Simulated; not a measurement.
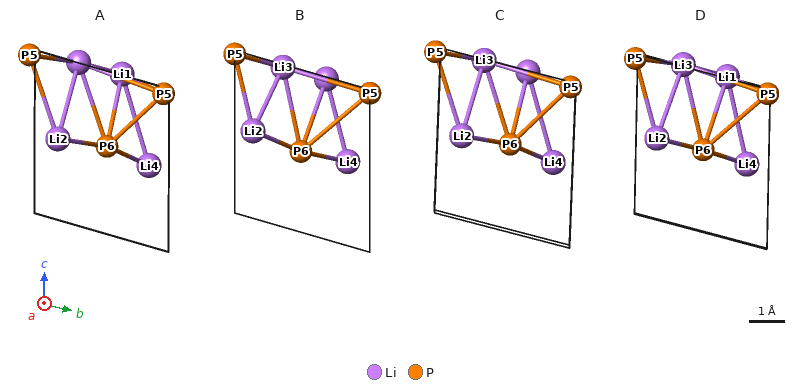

4 geometries from one relaxation of solid Li2P (built on the marcasite_58 type) (coarse preliminary run), in shuffled order. The picture is a ball-and-stick view of the cell of the calculation, seen along the a axis.

Method: DFT PBE, scalar-relativistic, plane waves, PAW. Set-up: plane-wave cutoff 420 eV; k-point mesh 6 × 6 × 6; occupations gaussian; smearing width 0.1 eV; no spin polarisation; cell and atoms relaxed; force threshold 0.015 eV/Å; at most 120 steps.

Question: Order the frames from highest to lowest energy.

Answer: B, D, C, A. They are steps 0, 1, 2, 8, at +74.2 meV per atom, +19.9 meV per atom, +15.8 meV per atom relative to the last. The energy falls by 74.2 meV per atom in 6 accepted moves (8 points after the start). The largest force component goes from 1.2 to 0.013 eV/Å. Pressure: 1.40 GPa at the start and 0.06 GPa at the end. The line search rejected the trial step at point 4 of the run, counted from 0. The SCF was repeated once at an unchanged geometry on a basis and grid sized afresh for the cell, which shifted the energy by less than 0.05 meV per atom at most. The atom that moves furthest relative to the cell is Li2 (0.30 Å along [1 1 −1]). By element the largest moves are Li 0.30 Å, P 0.24 Å. The volume changes by +1.3 %, with a 4.363 → 4.443 Å (+1.8 %), b 4.472 → 4.457 Å (−0.3 %), c 4.813 → 4.834 Å (+0.4 %), α 100.5° → 100.0°, β 100.0° → 100.5°, γ 113.4° → 114.1°. Near-neighbour distances that change, for instance: Li2–Li3 3.066 → 2.707 Å, Li2–Li3 (another image) 2.478 → 2.830 Å, P5–P6 2.695 → 2.374 Å, Li1–Li4 2.545 → 2.848 Å. Within 0.06 Å the space group is P1 at the start and C2/m at the end; at a tighter tolerance it can be lower. Cost: 77 s on 1 thread of Intel(R) Xeon(R) 6975P-C (Granite Rapids) (shared host), peak memory 0.47 GiB.
